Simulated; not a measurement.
A series of calculations on ZrN₂H₅Cl₃

### Relaxation

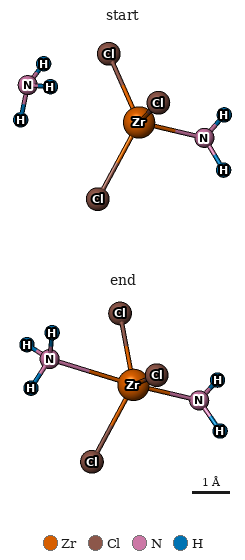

The structure of ZrN2H5Cl3 before (top) and after (bottom) a relaxation, at one scale.

The picture is a ball-and-stick view, seen from a free direction.

The run was meant to prepare an end point of a later path (reaction) calculation, from a guessed geometry; whether the relaxed structure still is that end point isn't judged here.

Computed with RKS revPBE/def2-SVP. Set-up: no spin polarisation; force threshold 0.03 eV/Å; at most 50 steps.

Q: Summarise the run.

A: The energy falls by 0.754 eV in 23 accepted moves (27 points after the start). Largest force component: 1 eV/Å at the start, 0.015 eV/Å at the end. The line search rejected the trial steps at points 16, 21, 23, 26 of the run, counted from 0. The forces were under the threshold at step 5 (counted from 0), but the run went on from there. An N atom moves most after the best rigid fit: 0.68 Å. By element the largest moves are N 0.68 Å, H 0.66 Å, Cl 0.36 Å, Zr 0.19 Å. Some distances before and after: N–Zr 3.408 → 2.540 Å, H–Zr 3.329 → 3.072 Å, H–Zr 3.283 → 3.080 Å, Cl–Zr 2.484 → 2.404 Å. New bonds form, among them: N–Zr (3.41 → 2.54 Å). Among the angles between lasting bonds that change: Cl–Zr–N 102.6° → 93.4°, Cl–Zr–Cl 119.4° → 123.4°, H–N–H 110.2° → 106.3°.

Limits of the set-up: the start holds two separate molecules, 2.6 Å apart at their closest, whose relative position is a soft coordinate and is computed without a dispersion correction.

### Relaxation

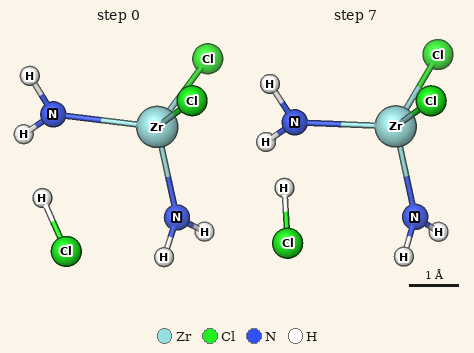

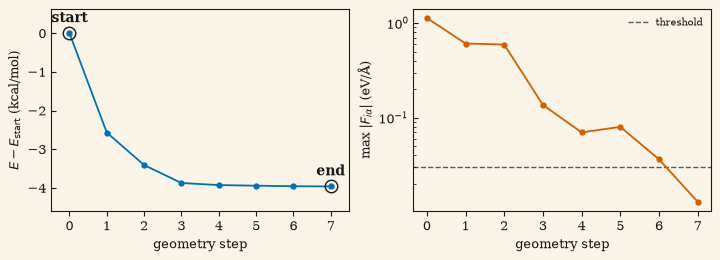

First and last geometry of a relaxation of ZrN$_{2}$H$_{5}$Cl$_{3}$, with the history of the run. A ball-and-stick model, seen at a tilt.

The run was meant to prepare an end point of a later path (reaction) calculation, from a guessed geometry; whether the relaxed structure still is that end point isn't judged here.

Level of theory: RKS revPBE/def2-SVP. Set-up: no spin polarisation; force threshold 0.03 eV/Å; at most 50 steps.

What do the curves and the structures tell?

Answer. It converged. After 7 geometry steps the energy has fallen by 3.96 kcal/mol. Largest force component: 1.1 eV/Å at the start, 0.013 eV/Å at the end. The largest move after the best rigid fit is that of a Cl atom, 0.37 Å. Largest moves by element: Cl 0.37 Å, H 0.31 Å, N 0.22 Å, Zr 0.03 Å. Near-neighbour distances that change, for instance: H–Zr 3.092 → 2.856 Å, N–Zr 2.166 → 2.088 Å, Cl–H 1.348 → 1.362 Å, Cl–Zr 2.385 → 2.380 Å. Bond angles that change, for instance: N–Zr–N 107.4° → 103.9°, Cl–Zr–N 104.6° → 107.0°. The run took 17 s on 4 threads of Arm Neoverse V2, on a shared host, peak memory 0.22 GiB.

Limits of the set-up: the start holds two separate molecules, 2.3 Å apart at their closest, whose relative position is a soft coordinate and is computed without a dispersion correction.

### Path

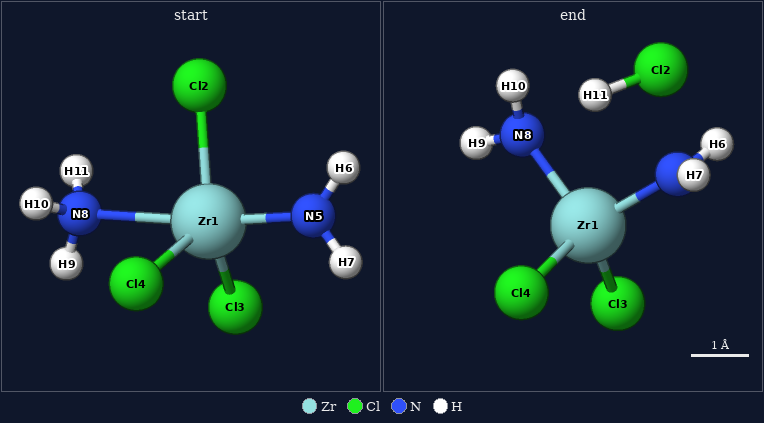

The two relaxed end points of a path for ZrN₂H₅Cl₃. The picture is a ball-and-stick view, seen at a tilt.

Method: RKS revPBE/def2-SVP.

Run with 5 movable images; climbing image; force threshold 0.03 eV/Å; iteration limit 60.

Start:
```xyz
11

Zr    0.0565    0.0179    0.0745
Cl   -0.5693   -0.3520    2.3665
Cl    2.2491   -0.4515   -0.7899
Cl   -1.0088    1.7622   -1.1868
N    -0.9366   -1.6256   -0.5882
H    -1.5298   -2.2594   -0.0389
H    -0.9246   -1.9637   -1.5605
N     1.2675    1.9695    1.1580
H     2.0629    2.2874    0.5849
H     0.6542    2.7888    1.2800
H     1.6475    1.7528    2.0909
```

End:
```xyz
11

Zr    0.5487    0.3739   -0.7286
Cl    0.8877   -0.6262    2.8972
Cl    2.7011   -0.6304   -0.8850
Cl   -0.0760    1.5010   -2.7217
N    -0.9636   -0.8689   -0.2552
H    -0.8975   -1.5113    0.5477
H    -1.8554   -1.0224   -0.7421
N     0.6129    1.7156    0.8698
H     1.3774    2.3975    0.9825
H    -0.2240    2.1134    1.3172
H     0.8573    0.4842    2.1086
```

Q: What barrier does the band find between them, and by what path?

A: The highest point, image 5, lies 35.6 kcal/mol above the start and 0.0 kcal/mol above the end; the end is at +35.6 kcal/mol relative to the start. Breaking: N8–H11 (1.03 → 1.65 at the top → 1.76 Å), Zr1–Cl2 (2.40 → 3.56 at the top → 3.78 Å). Forming: Cl2–H11 (3.07 → 1.39 at the top → 1.36 Å). The band converged in 29 iterations, with a climbing image at the top. At the top, the vibrational analysis gives one imaginary mode (55i cm⁻¹), as a transition state must have.

Energies of the converged images:

```tsv
image	path (Å)	E (kcal/mol)
0	0.00	0.0
1	1.27	0.4
2	2.55	1.8
3	3.82	1.8
4	5.10	10.3
5	6.37	35.6
6	6.60	35.6
```

The geometry at the top of the path:

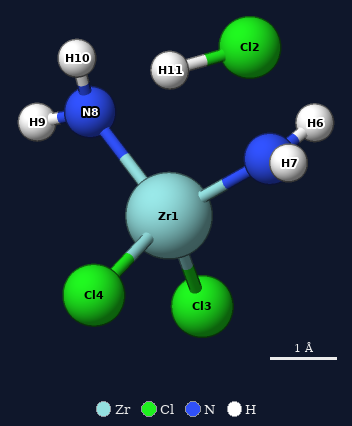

The run took 4.5 min on 4 threads of Arm Neoverse V2, on a shared host, peak memory 0.22 GiB.
